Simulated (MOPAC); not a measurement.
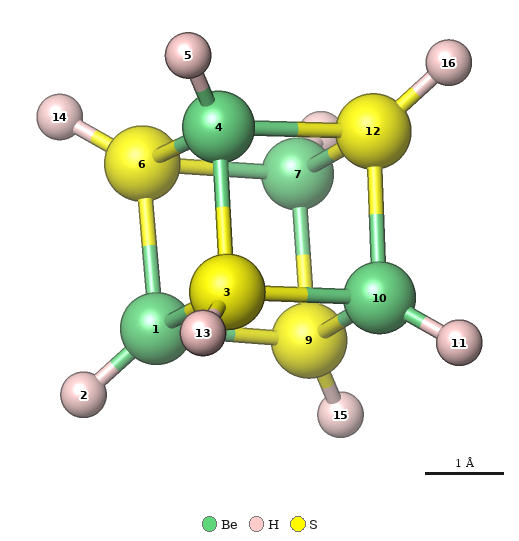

The input geometry (ball-and-stick view, seen at a tilt; atoms are numbered from 1 in the order of the input). Sticks mark near contacts.

**Property calculation of Be4H8S4 (charge +1) (part 1 of 3)**

Be4H8S4 ((HBe-mu3-SH)4 cubane), charge +1, multiplicity 2, computed with PM7-HH, unrestricted, dispersion built in, in an applied electric field, COSMO solvent thf (MOPAC 23.2.5).

The geometry is that of the parent species in another charge or spin state. The geometry comes from this level: GFN2-xTB.

### The input (input.mop)
```
pm7-hh eps=7.43 relscf=10 field=(0.5,-0.2,-0.5) localize 1scf ++
charge=1 pl uhf aux(precision=6) t=10m threads=1
properties of Be4H8S4

Be    0.000000  0    0.000000  0    0.000000  0   0   0   0
H     1.274300  1    0.000000  0    0.000000  0   1   0   0
S     2.191766  1  123.829230  1    0.000000  0   1   2   0
Be    2.190383  1   87.864510  1 -135.963590  1   3   1   2
H     1.274223  1  123.836160  1  135.882160  1   4   3   1
S     2.188433  1  123.784040  1 -120.037070  1   1   2   3
Be    2.191350  1   87.914550  1 -136.055770  1   6   1   2
H     1.274297  1  123.692200  1  135.969640  1   7   6   1
S     2.189735  1  123.848500  1  119.931520  1   7   8   6
Be    2.190183  1   88.013120  1 -136.029640  1   3   4   5
H     1.274199  1  123.979750  1  135.995550  1  10   3   4
S     2.189461  1  123.857430  1 -119.951520  1   7   8   6
H     1.321447  1  126.625750  1   -0.036430  1   3  10  11
H     1.321629  1  126.677860  1   -0.057010  1   6   1   2
H     1.321565  1  126.677250  1    0.047150  1   9   7   8
H     1.321520  1  126.626380  1   -0.011700  1  12   7   8
```

Launch command:
```bash
mopac input.mop
```

### What the program printed
```
MOPAC v23.2.5
PM7-HH CALCULATION RESULTS

 *  PM7        - The PM7 Hamiltonian to be used
 *  FIELD      - AN EXTERNAL ELECTRIC FIELD IS TO BE USED
 *  UHF        - UNRESTRICTED HARTREE-FOCK CALCULATION
 *
 *
 *
 *                 CHARGE ON SYSTEM = +1
 *
 *
 *
 *  EPS=7.43   - USE COSMO IMPLICIT SOLVATION MODEL
 *  1SCF       - DO 1 SCF AND THEN STOP
 *  THREADS=1  - MULTI-THREADING NOT USED
 *  RELSCF     - DEFAULT SCF CRITERION MULTIPLIED BY 10.0000
 *              (DEFAULT SCF CRITERION = 0.00010)
 *  AUX        - OUTPUT AUXILIARY INFORMATION
 *  LOCALIZE   - LOCALIZED ORBITALS TO BE PRINTED
 *  PL         - MONITOR CONVERGENCE IN DENSITY MATRIX
pm7-hh eps=7.43 relscf=10 field=(0.5,-0.2,-0.5) localize 1scf charge=1 pl uhf aux(precision=6) t=10m threads=1
 properties of Be4H8S4

  ATOM    CHEMICAL      BOND LENGTH      BOND ANGLE     TWIST ANGLE
 NUMBER    SYMBOL       (ANGSTROMS)      (DEGREES)       (DEGREES)
   (I)                     NA:I           NB:NA:I       NC:NB:NA:I       NA    NB    NC
     1      Be          0.00000000       0.0000000       0.0000000        0     0     0
     2       H          1.27430000  *    0.0000000       0.0000000        1     0     0
     3       S          2.19176600  *  123.8292300  *    0.0000000        1     2     0
     4      Be          2.19038300  *   87.8645100  * -135.9635900  *     3     1     2
     5       H          1.27422300  *  123.8361600  *  135.8821600  *     4     3     1
     6       S          2.18843300  *  123.7840400  * -120.0370700  *     1     2     3
     7      Be          2.19135000  *   87.9145500  * -136.0557700  *     6     1     2
     8       H          1.27429700  *  123.6922000  *  135.9696400  *     7     6     1
     9       S          2.18973500  *  123.8485000  *  119.9315200  *     7     8     6
    10      Be          2.19018300  *   88.0131200  * -136.0296400  *     3     4     5
    11       H          1.27419900  *  123.9797500  *  135.9955500  *    10     3     4
    12       S          2.18946100  *  123.8574300  * -119.9515200  *     7     8     6
    13       H          1.32144700  *  126.6257500  *   -0.0364300  *     3    10    11
    14       H          1.32162900  *  126.6778600  *   -0.0570100  *     6     1     2
    15       H          1.32156500  *  126.6772500  *    0.0471500  *     9     7     8
    16       H          1.32152000  *  126.6263800  *   -0.0117000  *    12     7     8

          CARTESIAN COORDINATES

    NO.       ATOM           X           Y           Z

     1        Be          0.0000      0.0000      0.0000
     2         H          1.2743      0.0000      0.0000
     3         S         -1.2202      1.8207      0.0000
     4        Be         -2.4819      0.8769      1.5215
     5         H         -2.9048      1.4757      2.5637
     6         S         -1.2169     -0.9105      1.5746
     7        Be         -2.4831     -1.7540     -0.0025
     8         H         -2.9067     -2.9558     -0.0018
     9         S         -1.2205     -0.9067     -1.5782
    10        Be         -2.4849      0.8819     -1.5218
    11         H         -2.9119      1.4816     -2.5618
    12         S         -3.7924      0.0008      0.0008
    13         H         -0.7803      3.0668      0.0003
    14         H         -0.7749     -1.5348      2.6523
    15         H         -0.7805     -1.5296     -2.6576
    16         H         -5.1139     -0.0015      0.0035

           Empirical Formula: H8 Be4 S4  =    16 atoms

      MOLECULAR POINT GROUP   :   Td

          UHF CALCULATION, NO. OF ALPHA ELECTRONS =   20
                           NO. OF BETA  ELECTRONS =   19

          THE ELECTRIC FIELD IS   0.50000  -0.20000  -0.50000 VOLTS/ANGSTROM

  SCF CRITERION =    0.1000E-02
 ITERATION   1 PLS= 0.100E+01 0.000E+00 ENERGY     4942.787359 DELTAE 4842.7873593
 ITERATION   2 PLS= 0.425E+00 0.433E+00 ENERGY      475.683047 DELTAE-4467.1043118
 ITERATION   3 PLS= 0.892E-01 0.695E-01 ENERGY      327.007889 DELTAE -148.6751581
 ITERATION   4 PLS= 0.986E-01 0.537E-01 ENERGY     -799.553872 DELTAE-1126.5617610
 ITERATION   5 PLS= 0.158E+00 0.678E-01 ENERGY      181.571968 DELTAE  981.1258400
 ITERATION   6 PLS= 0.761E-01 0.282E-01 ENERGY      142.478623 DELTAE  -39.0933452
 ITERATION   7 PLS= 0.306E-01 0.915E-02 ENERGY      114.532425 DELTAE  -27.9461983
 ITERATION   8 PLS= 0.178E-01 0.491E-02 ENERGY      119.628387 DELTAE    5.0959624
 ITERATION   9 PLS= 0.565E-01 0.272E-01 ENERGY      107.230155 DELTAE  -12.3982320
 ITERATION  10 PLS= 0.476E-01 0.582E-02 ENERGY       65.778675 DELTAE  -41.4514804
 ITERATION  11 PLS= 0.371E-01 0.386E-01 ENERGY       93.518448 DELTAE   27.7397735
 ITERATION  12 PLS= 0.617E-02 0.807E-02 ENERGY       92.422681 DELTAE   -1.0957678
 ITERATION  13 PLS= 0.418E-02 0.149E-02 ENERGY       92.031090 DELTAE   -0.3915909
 ITERATION  14 PLS= 0.124E-02 0.161E-02 ENERGY       92.103182 DELTAE    0.0720923
 ITERATION  15 PLS= 0.832E-03 0.133E-02 ENERGY       92.058925 DELTAE   -0.0442572
 ITERATION  16 PLS= 0.629E-03 0.112E-02 ENERGY       91.017636 DELTAE   -1.0412892
 ITERATION  17 PLS= 0.888E-03 0.452E-03 ENERGY       91.890831 DELTAE    0.8731957
 ITERATION  18 PLS= 0.481E-03 0.314E-03 ENERGY       91.886282 DELTAE   -0.0045492
 ITERATION  19 PLS= 0.311E-03 0.315E-03 ENERGY       91.840455 DELTAE   -0.0458269
 ITERATION  20 PLS= 0.243E-03 0.192E-03 ENERGY       91.871790 DELTAE    0.0313344
 ITERATION  21 PLS= 0.145E-03 0.190E-03 ENERGY       91.870574 DELTAE   -0.0012152
 ITERATION  22 PLS= 0.103E-03 0.176E-03 ENERGY       91.821433 DELTAE   -0.0491417
 ITERATION  23 PLS= 0.224E-03 0.891E-04 ENERGY       91.863577 DELTAE    0.0421448
 ITERATION  24 PLS= 0.106E-03 0.824E-04 ENERGY       91.863323 DELTAE   -0.0002548
 ITERATION  25 PLS= 0.538E-04 0.780E-04 ENERGY       91.860701 DELTAE   -0.0026214
 ITERATION  26 PLS= 0.426E-04 0.597E-04 ENERGY       91.862449 DELTAE    0.0017477
 ITERATION   1 PLS= 0.261E-04 0.627E-04 ENERGY       37.280487 DELTAE  -62.7195126
 ITERATION   2 PLS= 0.135E-01 0.838E-02 ENERGY       34.892167 DELTAE   -2.3883202
 ITERATION   3 PLS= 0.762E-02 0.275E-01 ENERGY       32.677924 DELTAE   -2.2142429
 ITERATION   4 PLS= 0.360E-02 0.151E-01 ENERGY       30.145456 DELTAE   -2.5324684
 ITERATION   5 PLS= 0.210E-02 0.399E-02 ENERGY       31.296798 DELTAE    1.1513418
 ITERATION   6 PLS= 0.144E-02 0.454E-02 ENERGY       31.240907 DELTAE   -0.0558909
 ITERATION   7 PLS= 0.999E-03 0.327E-02 ENERGY       31.032345 DELTAE   -0.2085616
 ITERATION   8 PLS= 0.210E-03 0.264E-03 ENERGY       31.174880 DELTAE    0.1425343
 ITERATION   9 PLS= 0.117E-03 0.209E-03 ENERGY       31.174384 DELTAE   -0.0004959
 ITERATION  10 PLS= 0.903E-04 0.158E-03 ENERGY       31.172436 DELTAE   -0.0019473
 ITERATION  11 PLS= 0.321E-04 0.517E-04 ENERGY       31.173563 DELTAE    0.0011263

 -------------------------------------------------------------------------------
 pm7-hh eps=7.43 relscf=10 field=(0.5,-0.2,-0.5) localize 1scf charge=1 pl uhf aux(precision=6) t=10m threads=1
 properties of Be4H8S4

     1SCF WAS SPECIFIED, SO BFGS WAS NOT USED
     SCF FIELD WAS ACHIEVED

                              PM7-HH CALCULATION

          FINAL HEAT OF FORMATION =         31.17351 KCAL/MOL =     130.42997 KJ/MOL
          VAN DER WAALS AREA      =        187.49 SQUARE ANGSTROMS

          DIELECTRIC ENERGY       =         -2.91809 EV
          COSMO AREA              =        187.49 SQUARE ANGSTROMS
          COSMO VOLUME            =        210.51 CUBIC ANGSTROMS

          IONIZATION POTENTIAL    =          9.544995 EV
          ALPHA SOMO LUMO (EV)    =         -9.560 -2.994
          BETA  SOMO LUMO (EV)    =         -9.545 -3.011
          NO. OF ALPHA ELECTRONS  =         20
          NO. OF BETA  ELECTRONS  =         19
          MOLECULAR WEIGHT        =        172.3519         POINT GROUP:  Td

          MOLECULAR DIMENSIONS (Angstroms)

            Atom       Atom       Distance
            H    14    H    11     6.39166
            H     5    H    15     6.02210
            H    13    H    16     5.30983

          SCF CALCULATIONS        =          2

          WALL-CLOCK TIME         =      0.094 SECONDS
          COMPUTATION TIME        =      0.094 SECONDS

  ATOM    CHEMICAL      BOND LENGTH      BOND ANGLE     TWIST ANGLE
 NUMBER    SYMBOL       (ANGSTROMS)      (DEGREES)       (DEGREES)
   (I)                     NA:I           NB:NA:I       NC:NB:NA:I       NA    NB    NC
     1      Be          0.00000000       0.0000000       0.0000000        0     0     0
     2       H          1.27430000  *    0.0000000       0.0000000        1     0     0
     3       S          2.19176600  *  123.8292300  *    0.0000000        1     2     0
     4      Be          2.19038300  *   87.8645100  * -135.9635900  *     3     1     2
     5       H          1.27422300  *  123.8361600  *  135.8821600  *     4     3     1
     6       S          2.18843300  *  123.7840400  * -120.0370700  *     1     2     3
     7      Be          2.19135000  *   87.9145500  * -136.0557700  *     6     1     2
     8       H          1.27429700  *  123.6922000  *  135.9696400  *     7     6     1
     9       S          2.18973500  *  123.8485000  *  119.9315200  *     7     8     6
    10      Be          2.19018300  *   88.0131200  * -136.0296400  *     3     4     5
    11       H          1.27419900  *  123.9797500  *  135.9955500  *    10     3     4
    12       S          2.18946100  *  123.8574300  * -119.9515200  *     7     8     6
    13       H          1.32144700  *  126.6257500  *   -0.0364300  *     3    10    11
    14       H          1.32162900  *  126.6778600  *   -0.0570100  *     6     1     2
    15       H          1.32156500  *  126.6772500  *    0.0471500  *     9     7     8
    16       H          1.32152000  *  126.6263800  *   -0.0117000  *    12     7     8

                             CARTESIAN COORDINATES

   1   Be        0.000000000     0.000000000     0.000000000
   2    H        1.274300000     0.000000000     0.000000000
   3    S       -1.220198823     1.820701247     0.000000000
   4   Be       -2.481924124     0.876863385     1.521511433
   5    H       -2.904807505     1.475696003     2.563727052
   6    S       -1.216909069    -0.910465399     1.574618706
   7   Be       -2.483075150    -1.754012729    -0.002488196
   8    H       -2.906685360    -2.955839147    -0.001784377
   9    S       -1.220528109    -0.906721075    -1.578245535
  10   Be       -2.484909149     0.881866562    -1.521840596
  11    H       -2.911922939     1.481570630    -2.561839320
  12    S       -3.792357325     0.000840206     0.000802929
  13    H       -0.780260971     3.066765768     0.000264139
  14    H       -0.774912342    -1.534840382     2.652346867
  15    H       -0.780492954    -1.529608057    -2.657557779
  16    H       -5.113872463    -0.001467131     0.003546416

           Empirical Formula: H8 Be4 S4  =    16 atoms

      MOLECULAR POINT GROUP   :   Td

          ALPHA EIGENVALUES
 -30.18565 -27.53036 -26.65661 -26.08205 -17.06881 -15.01004 -14.46616 -14.35812
 -13.85939 -13.28168 -13.01950 -12.72234 -11.73315 -11.64129 -10.81061 -10.77222
 -10.64860 -10.16660  -9.87494  -9.56045  -2.99360  -2.32417  -2.31466  -2.10358
  -2.05787  -2.04970  -1.78242  -1.62552  -1.55632  -1.43840  -1.37322  -1.34689
  -1.32927  -1.26421  -1.16182  -1.13887  -0.98431  -0.89467  -0.70188  -0.67972
   0.56422   1.72860   2.03302   2.18826   2.56090   2.75358   2.93410   3.14149
   3.33912   3.60421   3.61568   3.81528   3.92805   4.04122   4.17257   4.77953
   5.22027   5.36077   6.07103   6.37121

           BETA EIGENVALUES
 -30.13559 -27.48295 -26.58491 -25.97133 -17.06004 -14.77626 -14.44917 -14.34775
 -13.27708 -13.01070 -12.77735 -11.73601 -11.63601 -11.37564 -10.79918 -10.64384
 -10.12532  -9.82893  -9.54500  -3.01098  -2.68062  -2.32453  -2.31463  -2.08206
  -2.04740  -2.03994  -1.77574  -1.58619  -1.55291  -1.39765  -1.36896  -1.33926
  -1.31640  -1.24898  -1.15285  -1.12413  -0.93302  -0.89282  -0.68482  -0.65720
   0.59614   1.73917   2.03937   2.18770   2.54858   2.72770   2.87285   3.11781
   3.27414   3.59242   3.59882   3.82468   3.92677   4.04529   4.18221   4.81795
   5.23646   6.06515   6.33728   6.44712

              NET ATOMIC CHARGES AND DIPOLE CONTRIBUTIONS

  ATOM NO.   TYPE          CHARGE      No. of ELECS.   s-Pop       p-Pop       d-Pop
    1         Be           0.457626        1.5424     0.64663     0.89575
    2          H          -0.163223        1.1632     1.16322
    3          S          -0.542704        6.5427     1.80293     4.59963     0.14014
    4         Be           0.759516        1.2405     0.58001     0.66047
    5          H           0.341268        0.6587     0.65873
    6          S          -0.519157        6.5192     1.79882     4.57992     0.14041
    7         Be           0.453421        1.5466     0.65675     0.88983
    8          H          -0.115088        1.1151     1.11509
    9          S          -0.666399        6.6664     1.82873     4.70654     0.13113
   10         Be           0.455869        1.5441     0.65431     0.88982
   11          H          -0.127270        1.1273     1.12727
   12          S          -0.445327        6.4453     1.78815     4.52048     0.13670
   13          H           0.283191        0.7168     0.71681
   14          H           0.296548        0.7035     0.70345
   15          H           0.200504        0.7995     0.79950
   16          H           0.331226        0.6688     0.66877
 DIPOLE           X         Y         Z       TOTAL
 POINT-CHG.    -6.150     5.387    10.334    13.177
 HYBRID         0.696    -0.138    -0.488     0.861
 SUM           -5.454     5.249     9.845    12.419

          ATOMIC ORBITAL ELECTRON POPULATIONS

     Atom    s        px        py        pz      x^2-y^2     xz        z^2       yz        xy
    1 Be   0.64663   0.57970   0.16221   0.15384
    2  H   1.16322
    3  S   1.80293   1.65238   1.25698   1.69027   0.04422   0.03141   0.03001   0.00687   0.02763
    4 Be   0.58001   0.20601   0.20184   0.25262
    5  H   0.65873
    6  S   1.79882   1.64007   1.57165   1.36820   0.00709   0.02638   0.03330   0.04087   0.03278
    7 Be   0.65675   0.18655   0.57227   0.13102
    8  H   1.11509
    9  S   1.82873   1.70868   1.64432   1.35354   0.00357   0.03230   0.03176   0.04327   0.02023
   10 Be   0.65431   0.18870   0.22712   0.47400
   11  H   1.12727
   12  S   1.78815   1.22894   1.67242   1.61912   0.05428   0.01479   0.03007   0.02322   0.01434
   13  H   0.71681
   14  H   0.70345
   15  H   0.79950
   16  H   0.66877

                    (SZ)    =    0.500000
                    (S**2)  =    0.753071

          ATOMIC ORBITAL SPIN POPULATIONS

    Atom   Total    s     px     py     pz   x^2-y^2  xz     z^2    yz     xy
         Atomic
    1 Be  0.0010  0.000  0.001 -0.000 -0.000
    2  H  0.0006  0.001
    3  S  0.0320  0.002  0.007 -0.000  0.021  0.000  0.001 -0.000  0.001  0.001
    4 Be  0.2831  0.062  0.010  0.051  0.161
    5  H  0.5805  0.580
    6  S  0.0365  0.002  0.008  0.018  0.006  0.000 -0.000  0.001 -0.000  0.002
    7 Be  0.0013  0.000 -0.000  0.002 -0.000
    8  H  0.0010  0.001
    9  S  0.0038  0.002 -0.001 -0.000 -0.002 -0.000  0.001  0.002  0.003  0.000
   10 Be  0.0013  0.000 -0.000  0.000  0.001
   11  H  0.0009  0.001
   12  S  0.0564  0.003  0.001  0.013  0.036  0.000  0.002  0.000  0.001  0.001
   13  H -0.0004 -0.000
   14  H -0.0005 -0.001
   15  H  0.0035  0.003
   16  H -0.0009 -0.001

          NUMBER OF ITERATIONS =  13
          LOCALIZATION VALUE =  13.657640845

  NUMBER OF CENTERS  LMO ENERGY     COMPOSITION OF ORBITALS
                                    (AS PERCENT OF THE LMO)

   1    2.0042        -18.38335   S  9 58.50   H 15 39.57
   2    1.9513        -17.25955   S  3 62.19   H 13 35.44
   3    1.9414        -17.02169   S  6 62.76   H 14 34.79
   4    1.1842        -16.61755   S  9 91.55   BE 7  7.88
   5    1.1888        -16.60816   S  9 91.36   BE10  8.07
   6    1.2078        -16.42080   S  9 90.56   BE 1  8.84
   7    1.9146        -16.41401   S 12 64.23   H 16 33.10
   8    1.2443        -15.86647   S  3 89.07   BE10 10.15
   9    1.2484        -15.72621   S  6 88.91   BE 7 10.27
  10    1.2706        -15.61440   S  3 88.01   BE 1 11.18
  11    1.2589        -15.41698   S  3 88.47   BE 4 10.79
  12    1.2906        -15.32891   S  6 87.22   BE 1 11.91
  13    1.2722        -15.22784   S  6 87.94   BE 4 11.27
  14    1.2948        -15.02863   S 12 87.07   BE 7 11.93
  15    1.3033        -14.96815   S 12 86.73   BE10 12.26
  16    1.3160        -14.62147   S 12 86.22   BE 4 12.84
  17    1.8992        -13.88074   H  5 61.76   BE 4 38.09
  18    1.9544        -13.71230   H  2 58.05   BE 1 41.80
  19    1.9759        -12.81943   H 11 56.27   BE10 43.52
  20    1.9822        -12.51188   H  8 55.67   BE 7 44.11

                     LOCALIZED ORBITALS

    ROOT NO.    1           2           3           4           5           6

           -18.38335   -17.25955   -17.02169   -16.61755   -16.60816   -16.42080
```
